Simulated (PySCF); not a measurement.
**Single-point calculation, with input and output: LaOF**

LaOF, computed with RKS-based PBE0, La def2-TZVP with ECP46, O def2-TZVP, F def2-TZVP; non-relativistic Hamiltonian with a scalar-relativistic core potential; density fitting (PySCF 2.14.0).

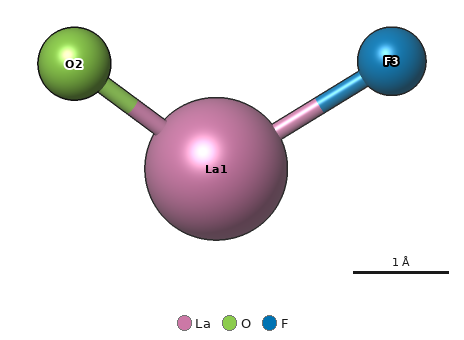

Fig. 1: The structure (ball-and-stick view, seen at a tilt; atoms are numbered from 1 in the order of the input). Sticks mark near contacts.

The input
```python
from pyscf import gto, scf, dft
mol = gto.M(atom='''
La     0.232780     0.067890    -0.000000
O     -0.000000    -1.843410    -0.000000
F     -1.701950     1.055580     0.000000''',
    basis={'La': 'def2-TZVP', 'O': 'def2-TZVP', 'F': 'def2-TZVP'},
    ecp={'La': 'def2-TZVP'},
    charge=0, spin=0)
mf = dft.RKS(mol, xc='PBE0')
mf.grids.atom_grid = (50, 194)
mf.grids.prune = None
aux = {'La': 'def2-universal-JKFIT', 'O': 'def2-universal-JKFIT', 'F': 'def2-universal-JKFIT'}
mf = mf.density_fit(auxbasis=aux)
mf.conv_tol = 1e-08
mf.diis_space = 10
mf.max_cycle = 60
mf.verbose = 4
# dm0: spherical densities of the free atoms in this basis, scaled to the electron count
mf.diis, mf.max_cycle = scf.ADIIS(), 15
mf.kernel(dm0)
mf.diis, mf.max_cycle = True, 60
mf.kernel(mf.make_rdm1())
```

The script is an equivalent of the set-up of the self-consistent field. The run itself was carried out by a driver, which started from the orbitals of the step before it where there was one and computed the further properties.

Hardware: 2 threads of Arm Neoverse V2, 112 GiB of memory available, shared host.

Run as:
```bash
OMP_NUM_THREADS=2 python axn.py task.json out
```

The program's output
```
init E= -206.333356482482
  HOMO = -0.437307930092488  LUMO = -0.12220615270073  gap/eV = 8.57436
cycle= 1 E= -206.186382515665  delta_E= 0.147  |g|= 1.47  |ddm|= 2.32
  HOMO = -0.0827137133250533  LUMO = -0.0437602098163805  gap/eV = 1.05998
cycle= 2 E= -198.1111581893  delta_E= 8.08  |g|= 4.38  |ddm|=  3.8
  HOMO = -0.126873118660554  LUMO = -0.0761990010931766  gap/eV = 1.37891
cycle= 3 E= -205.931871482961  delta_E= -7.82  |g|= 1.92  |ddm|= 3.29
  HOMO = -0.232525041505015  LUMO = -0.0677839759563002  gap/eV = 4.48283
cycle= 4 E= -206.642299623268  delta_E= -0.71  |g|= 0.174  |ddm|= 0.843
  HOMO = -0.236602545961294  LUMO = -0.0735589510793308  gap/eV = 4.43664
cycle= 5 E= -206.632917432528  delta_E= 0.00938  |g|= 0.301  |ddm|= 0.243
  HOMO = -0.246276098686503  LUMO = -0.0725435168153584  gap/eV = 4.72750
cycle= 6 E= -206.646840558935  delta_E= -0.0139  |g|= 0.0645  |ddm|= 0.115
  HOMO = -0.233307179435609  LUMO = -0.0717963242440545  gap/eV = 4.39493
cycle= 7 E= -206.64524109676  delta_E= 0.0016  |g|= 0.114  |ddm|= 0.0792
  HOMO = -0.240899806307102  LUMO = -0.0708390774887179  gap/eV = 4.62759
cycle= 8 E= -206.647339032549  delta_E= -0.0021  |g|= 0.0329  |ddm|= 0.0473
  HOMO = -0.238159652692118  LUMO = -0.0714105731155796  gap/eV = 4.53747
cycle= 9 E= -206.64709723052  delta_E= 0.000242  |g|= 0.0475  |ddm|= 0.0353
  HOMO = -0.242620909455849  LUMO = -0.0711350646623775  gap/eV = 4.66637
cycle= 10 E= -206.647437344959  delta_E= -0.00034  |g|= 0.0215  |ddm|= 0.0247
  HOMO = -0.239760864985779  LUMO = -0.0714769437033797  gap/eV = 4.57924
cycle= 11 E= -206.647436350355  delta_E= 9.95e-07  |g|= 0.0202  |ddm|= 0.0183
  HOMO = -0.241784077856349  LUMO = -0.0711861825277503  gap/eV = 4.64221
cycle= 12 E= -206.647494881351  delta_E= -5.85e-05  |g|= 0.011  |ddm|= 0.013
  HOMO = -0.240781653602263  LUMO = -0.0712077969481549  gap/eV = 4.61434
cycle= 13 E= -206.647501420626  delta_E= -6.54e-06  |g|= 0.0095  |ddm|= 0.00899
  HOMO = -0.241150959657907  LUMO = -0.0712632316259915  gap/eV = 4.62288
cycle= 14 E= -206.647515424191  delta_E= -1.4e-05  |g|= 0.00258  |ddm|= 0.00464
  HOMO = -0.241557320033595  LUMO = -0.0711609526849021  gap/eV = 4.63672
cycle= 15 E= -206.64751041083  delta_E= 5.01e-06  |g|= 0.00585  |ddm|= 0.00393
SCF not converged.
init E= -206.64751041083
  HOMO = -0.240186914849264  LUMO = -0.0713878065524825  gap/eV = 4.59326
cycle= 1 E= -206.647474041641  delta_E= 3.64e-05  |g|= 0.015  |ddm|= 0.00973
  HOMO = -0.244473383165939  LUMO = -0.0708080673129253  gap/eV = 4.72567
cycle= 2 E= -206.647179091804  delta_E= 0.000295  |g|= 0.0415  |ddm|= 0.0267
  HOMO = -0.241027473370888  LUMO = -0.0712194435618564  gap/eV = 4.62071
cycle= 3 E= -206.647513646324  delta_E= -0.000335  |g|= 0.00417  |ddm|= 0.0203
  HOMO = -0.241230859515713  LUMO = -0.0712267485403748  gap/eV = 4.62605
cycle= 4 E= -206.647516550027  delta_E= -2.9e-06  |g|= 3.61e-05  |ddm|= 0.00181
  HOMO = -0.241232383084686  LUMO = -0.0712280782568793  gap/eV = 4.62605
cycle= 5 E= -206.647516550329  delta_E= -3.02e-10  |g|= 1.11e-05  |ddm|= 4.59e-05
  HOMO = -0.241232598480673  LUMO = -0.0712278385651529  gap/eV = 4.62607
```

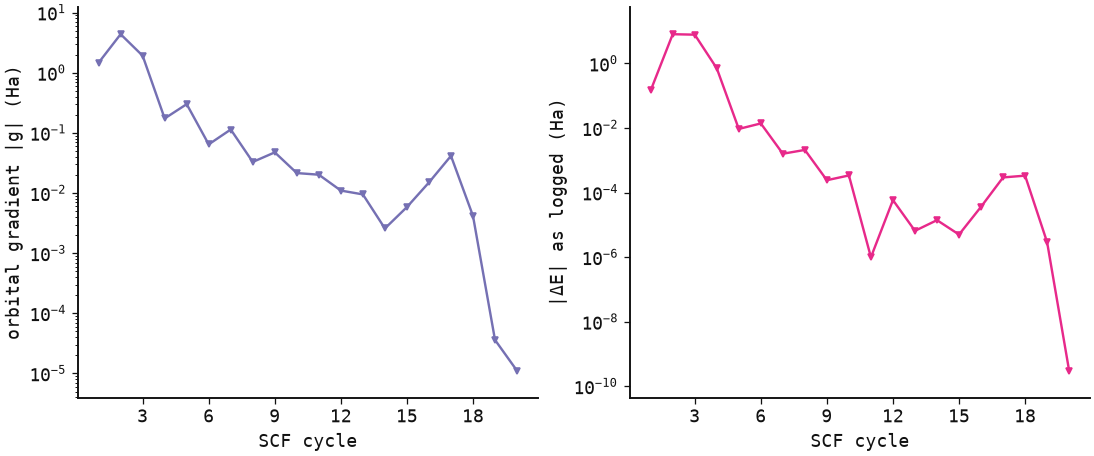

Fig. 2: Convergence of the self-consistent field: orbital gradient |g| and size of the energy change against the SCF cycle. All cycles printed in the log are drawn one after another.

```
Extra cycle  E= -206.647516550305  delta_E= 2.44e-11  |g|= 1.61e-05  |ddm|= 1.82e-05
converged SCF energy = -206.647516550305
```

Summary

```json
{"quantity": "outcome", "value": "converged"}
{"quantity": "SCF energy", "value": "−206.647517 hartree"}
{"quantity": "wall time", "value": "5.4 s (CPU time 9.5 s)"}
{"quantity": "peak memory", "value": "0.36 GiB"}
```
